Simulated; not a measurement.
**Os: one candidate of a structure search**

The task: take a trial cell of Os to zero force and stress.

Method: DFT PBE, scalar-relativistic, plane waves, PAW.

## 1. The starting structure

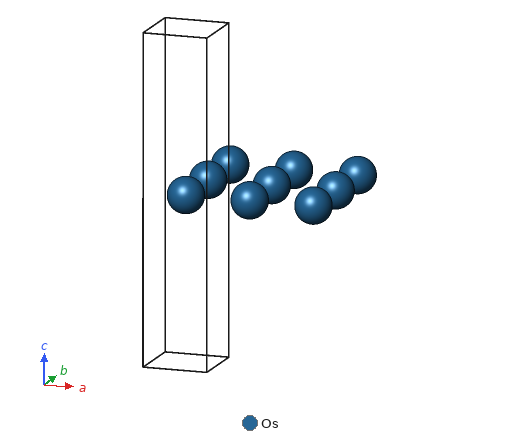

The starting structure, seen slightly off an axis (osmium blue). 3×3×1 cells are drawn.

Coordinates:

```cif
data_structure
_symmetry_space_group_name_H-M 'P 1'
_symmetry_Int_Tables_number 1
_cell_length_a 2.7443
_cell_length_b 2.7443
_cell_length_c 14.0000
_cell_angle_alpha 90.000
_cell_angle_beta 90.000
_cell_angle_gamma 90.000
_cell_volume 105.44
loop_
_atom_site_label
_atom_site_type_symbol
_atom_site_fract_x
_atom_site_fract_y
_atom_site_fract_z
_atom_site_occupancy
Os1 Os 0.50000 0.50000 0.50000 1
```

Recipe of the guess: random sheet by layer group and Wyckoff sites. Its size is a rough estimate.

Only a and b are periodic; c spans vacuum, so the box's volume, pressure and space group aren't properties of the sheet.

## 2. A first look at the guess

File input.yaml:

```yaml
crystal:
  lattice:
    - [2.744337, 0.0, 0.0]
    - [0.0, 2.744337, 0.0]
    - [0.0, 0.0, 14.0]
  atoms:
    - { symbol: Os, position: [0.5, 0.5, 0.5] }
  periodic: [true, true, false]
basis:
  ecutwfc: 420
kpoints:
  mp_grid: { grid: [6, 6, 1] }
hamiltonian:
  xc: pbe
scf:
  occupations: { method: gaussian, width: 0.1 }
  lower_state_search: "off"
output:
  forces: true
  stress: true
  eigenvalues: true
```

Command:

```bash
$ dft run input.yaml --threads 1 --pin off --max-ram 2560MiB --backend cpu --events-out ev --progress --plain --runs-dir out
```

The program printed (excerpt; [...] marks lines left out):

```text
[...]
SCF converged after 9 iterations
Free energy (F): -11380.507276 eV
[...]
E sigma→0 (E₀):  -11380.487602 eV
Entropy (-TS):   -0.039348 eV (-39.348 meV/atom)
Fermi energy:    -5.953145 eV
[...]
--- Forces (eV/Å), atoms counted from 1 ---
  atom   1  Os    -0.00000000    -0.00000000     0.00000000
[...]
--- 2D stress c σ (N/m, compression-positive) ---
      -15.461352       0.000000       0.000000
        0.000000     -15.461352       0.000000
        0.000000       0.000000       0.000000
  P = ½ c Tr σ = -15.4614 N/m
--- Band table (eV; the first three rows and the last of 10) ---
  k-point 0: bands = ["-91.8202", "-51.0884", "-51.0884", "-50.9428", "-12.0367", "-10.0966", "-7.3772", "-5.1636", "-5.1636", "-4.3813", "-4.2649", "-0.3178"]
[...]
```

It took 4.6 s on 1 thread of Intel Xeon at 2.50GHz (Skylake/Cascade Lake), shared host; peak memory 0.36 GiB.

From the probe: largest force 0.00 eV/Å, gap on this mesh none (metal). A cheap, loose relaxation comes first.

(Continued in part 2 of 3.)
